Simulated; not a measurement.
# Calculations on Si2H5Cl2F

Part 1: Relaxation

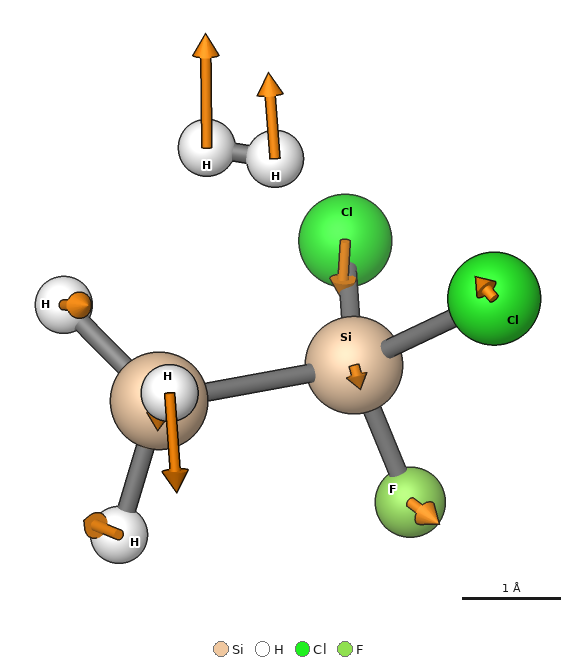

A relaxation of Si₂H₅Cl₂F. The starting structure is drawn; orange arrows show the displacements, at their true length. The two geometries are superimposed by the best rigid fit.

The picture is a ball-and-stick view, seen at a tilt.

The run was meant to prepare an end point of a later path (reaction) calculation, from a guessed geometry; whether the relaxed structure still is that end point isn't judged here.

Computed with RKS B3LYP-D4/def2-SVP. Settings: no spin polarisation; force threshold 0.03 eV/Å; at most 50 steps.

Atoms of which element are displaced furthest, and by how much?

Hydrogen: up to 1.22 Å, against 0.67 Å for chlorine.

What happened in the run?

The atom that moves furthest after the best rigid fit is an H atom (1.22 Å). Largest moves by element: H 1.22 Å, Cl 0.67 Å, F 0.48 Å, Si 0.32 Å. Some distances before and after: Si–Si 2.258 → 2.338 Å, H–H 0.717 → 0.761 Å. Bond angles that change, for instance: Si–Si–Cl 113.7° → 111.2°, Si–Si–H 106.3° → 108.8°. Among other motions, groups turn about Si–Si by about 45°. After 16 accepted moves (17 points after the start) the energy has fallen by 24.5 kJ/mol. Largest force component: 1.3 eV/Å at the start, 0.021 eV/Å at the end. The line search rejected the trial step at point 3 of the run, counted from 0. The forces were under the threshold at step 5 (counted from 0), but the run went on from there.

Limits of the set-up: the start holds two separate molecules, 2.3 Å apart at their closest, whose relative position is a soft coordinate.

Part 2: Relaxation

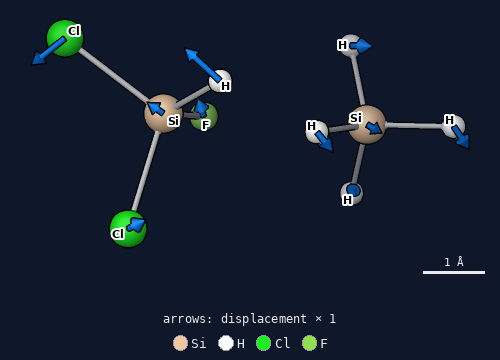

This is a relaxation of Si₂H₅Cl₂F. The starting structure is drawn; blue arrows show the displacements, at their true length. The two geometries are superimposed by the best rigid fit.

Style: ball-and-stick. Shown at a tilt.

The run was meant to prepare an end point of a later path (reaction) calculation, from a guessed geometry; whether the relaxed structure still is that end point isn't judged here.

Level of theory: RKS B3LYP-D4/def2-SVP.

The input:
```yaml
crystal:
  periodic: [false, false, false]
  atoms:
    - { symbol: Si, position_ang: [0.452866, 0.364161, -0.470191] }
    - { symbol: Si, position_ang: [-0.017968, 0.279782, 2.940187] }
    - { symbol: H, position_ang: [-1.374837, -0.299605, 2.74998] }
    - { symbol: H, position_ang: [1.02534, -0.779604, 2.874199] }
    - { symbol: H, position_ang: [0.048167, 0.930263, 4.285556] }
    - { symbol: Cl, position_ang: [1.619155, -0.435459, -1.956783] }
    - { symbol: Cl, position_ang: [-1.199158, 1.289252, -1.251442] }
    - { symbol: F, position_ang: [-0.053832, -0.899478, 0.405997] }
    - { symbol: H, position_ang: [1.240407, 1.287352, 0.342825] }
    - { symbol: H, position_ang: [0.248461, 1.316237, 1.933572] }
basis:
  gaussian: { orbitals: def2-SVP }
hamiltonian:
  xc: b3lyp
  dispersion: d4
relax:
  f_tol: 0.03
  max_steps: 50
output:
  orbitals: {}
```

Launched with:
```bash
dft run input.yaml --threads 4 --pin off --max-ram 5120MiB --backend cpu --events-out ev --progress --plain --runs-dir out
```

### What happened in the run?

The atom that moves furthest after the best rigid fit is H9 (0.83 Å). Largest moves by element: H 0.83 Å, Cl 0.76 Å, F 0.37 Å, Si 0.35 Å. Among the contacts that change: Si2–H10 1.469 → 1.492 Å, Si1–H9 1.461 → 1.472 Å, Si2–H5 1.496 → 1.492 Å. Bond angles that change, for instance: Cl6–Si1–F8 105.4° → 107.7°, F8–Si1–H9 111.2° → 108.9°. Over 12 accepted moves (14 points after the start) the energy falls by 25.1 kJ/mol. Largest force component: 0.89 eV/Å at the start, 0.029 eV/Å at the end. The line search rejected the trial steps at points 3, 12 of the run, counted from 0. The forces were under the threshold at step 11 (counted from 0), but the run went on from there.

Part 3: Path

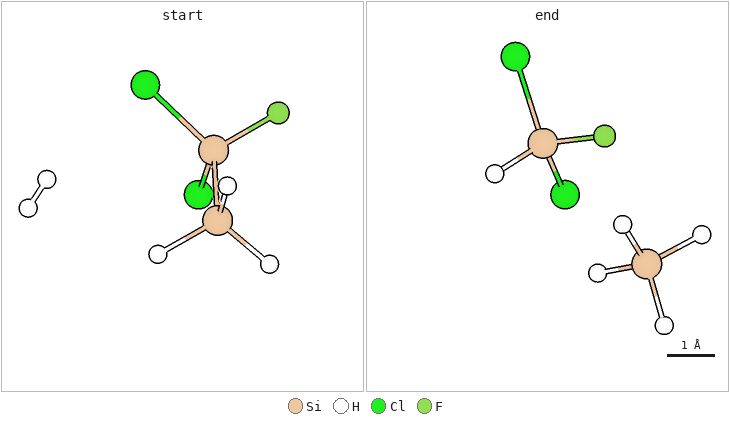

The two relaxed end points of a path for Si2H5Cl2F, made up at the start of Si2H3Cl2F and H2. A ball-and-stick model, seen from a free direction.

Method: RKS B3LYP-D4/def2-SVP.

Set-up: 5 movable images; climbing image; force threshold 0.05 eV/Å; iteration limit 60.

Start:
```xyz
10

Si   -0.3200   -0.3349    0.0976
Si   -0.2864   -0.3151    2.4348
H    -1.6663   -0.5676    2.9361
H     0.6417   -1.3762    2.9162
H     0.1864    1.0253    2.8757
Cl    1.5766   -0.0836   -0.6860
Cl   -1.5608    1.1367   -0.6435
F    -0.8727   -1.7536   -0.4601
H     2.1375    2.3802    0.9347
H     2.1526    2.9415    1.4486
```

End:
```xyz
10

Si    0.6617    0.3161   -0.7467
Si   -0.1825    0.2950    3.2005
H    -1.4370   -0.4270    2.8540
H     0.9779   -0.6378    3.1674
H    -0.3034    0.8747    4.5695
Cl    1.0092   -0.5736   -2.5596
Cl   -0.8165    1.7212   -0.9260
F     0.1396   -0.8286    0.2711
H     1.8990    0.9053   -0.2084
H     0.0406    1.4075    2.2319
```

Predict the minimum-energy path and its barrier.

The highest point, image 3, lies 2.79 eV above the start and 3.09 eV above the end; the end is at −0.30 eV relative to the start. Breaking: H9–H10 (0.76 → 1.14 at the top → 3.11 Å), Si1–Si2 (2.34 → 2.61 at the top → 4.04 Å). Forming: Si1–H9 (3.76 → 1.67 at the top → 1.47 Å), Si2–H10 (4.19 → 1.90 at the top → 1.49 Å). The band converged in 26 iterations, with a climbing image at the top. At the top, the vibrational analysis gives one imaginary mode (1426i cm⁻¹), as a transition state must have.

Energies of the converged images:

```json
{"image": "0", "path (Å)": "0.00", "E (eV)": "0.000"}
{"image": "1", "path (Å)": "1.24", "E (eV)": "0.013"}
{"image": "2", "path (Å)": "2.47", "E (eV)": "0.378"}
{"image": "3", "path (Å)": "3.71", "E (eV)": "2.790"}
{"image": "4", "path (Å)": "5.22", "E (eV)": "0.155"}
{"image": "5", "path (Å)": "6.74", "E (eV)": "-0.289"}
{"image": "6", "path (Å)": "8.26", "E (eV)": "-0.305"}
```

The geometry at the top of the path:

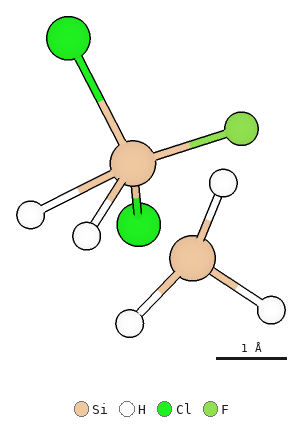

Limits of the set-up: the start holds two separate molecules, 3.0 Å apart at their closest, whose relative position is a soft coordinate.

Wall time of the runs: B3LYP-D4/def2-SVP relaxation (2 runs, 10 atoms), 25 to 31 s each; B3LYP-D4/def2-SVP vibrational analysis, 66 s; B3LYP-D4/def2-SVP path search (10 atoms), 3.5 min. They ran on 4 threads of Arm Neoverse V1. This isn't a like-for-like benchmark. The hosts were shared with other jobs. The program was a development build.
